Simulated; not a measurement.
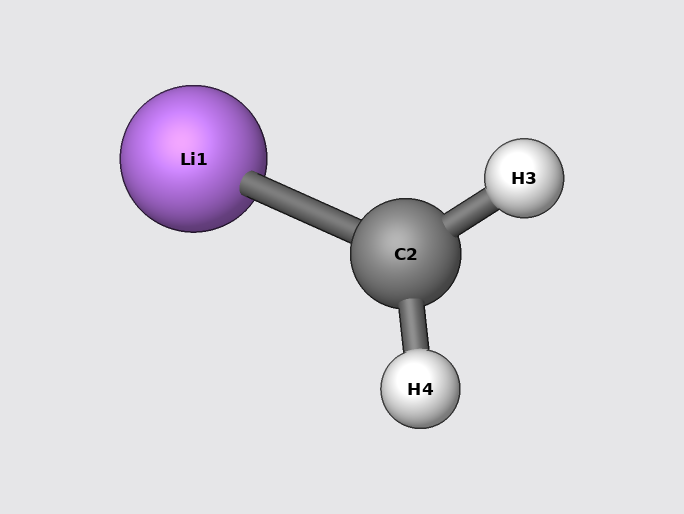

The questions are on Mulliken charges. Charge +1, singlet. Computed geometry: PBE0-D4/def2-TZVP optimisation. No frequency run is at hand to confirm it as a minimum. Level of theory: RKS PBE0-D4/def2-TZVP.

List the Mulliken charges.

```
atom  value (e)
 Li1       0.92
  C2      −0.36
  H3       0.22
  H4       0.22
```

Mulliken values depend strongly on the basis set and can even reverse the polarity of a bond.

The PBE0-D4/def2-TZVP relaxation behind this (4 atoms in its input) took 2.4 s of wall time on 2 threads of Arm Neoverse V2. The host was shared, so the time is rough. The program was a development build.
